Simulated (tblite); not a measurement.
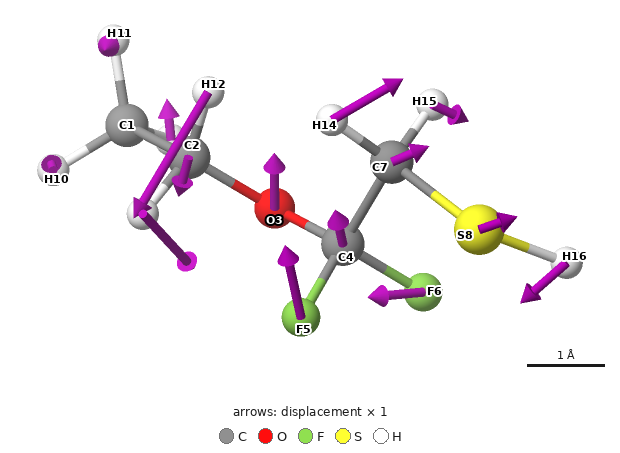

A relaxation of C4H8F2OS (charge +1, multiplicity 2). The starting structure is drawn; purple arrows show the displacements, at their true length. The two geometries are superimposed by the best rigid fit.

The picture is a ball-and-stick view, seen at a tilt.

Theory: GFN2-xTB geometry optimisation, gas phase in tblite. 

Describe the change and its energy.

Answer. The energy falls by 0.830 eV in 162 geometry steps. The largest move after the best rigid fit is that of an H atom, 1.91 Å. Largest moves by element: H 1.91 Å, F 1.17 Å, O 0.91 Å, C 0.64 Å, S 0.54 Å. Some distances before and after: C–O 1.389 → 1.433 Å, C–F 1.399 → 1.359 Å, C–H 1.143 → 1.103 Å, H–S 1.387 → 1.350 Å. Among the angles between lasting bonds that change: C–S–H 111.0° → 97.0°, C–C–S 105.9° → 113.2°, O–C–C 114.3° → 109.6°. Groups turn about C–O by about 115°, C–C by about 65°, C–S by about 25°.

The GFN2-xTB geometry optimisation behind this (16 atoms in its input) needed 1.2 s on one thread of Arm Neoverse V1, with a peak memory of 0.18 GiB. The host was shared with other jobs, which can slow a run.
